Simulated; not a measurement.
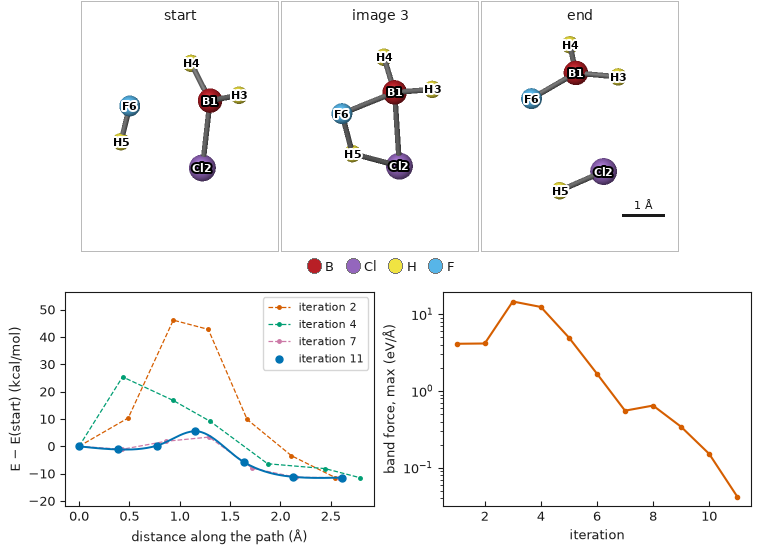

A search for the minimum-energy path of BH3ClF, made up of BH$_{2}$Cl and HF by the nudged elastic band. Images are numbered from 0 (start) to 6 (end). The plot follows the band through its iterations. A ball-and-stick model, seen at a tilt.

Level of theory: RKS PBE0-D4/def2-SVP. Settings: 5 movable images; climbing image.

How did the profile develop, and is the result final?

The run is converged, with reservations. The band converged in 11 iterations. The largest component of the band force went from 4.1 to 0.042 eV/Å. The climbing image converged on the top of the path. Its curvatures weren't checked. The largest force component is 0.29 eV/Å at the start and 0.24 eV/Å at the end; unless such forces sit on atoms held in place, that end is no minimum, and the barrier measured from it can be far off. The first iteration put the highest image at 79.0 kcal/mol. Relative to the start the highest point is image 3 at +5.5 kcal/mol and the end lies at −11.4 kcal/mol, but the profile dips to −1.2 kcal/mol at image 1 on the way, so an end point isn't at the bottom of its valley along this path.

Limits of the set-up: the start holds two separate molecules, 2.4 Å apart at their closest, whose relative position is a soft coordinate.

Cost: 61 s on 2 threads of Arm Neoverse V2, on a shared host.
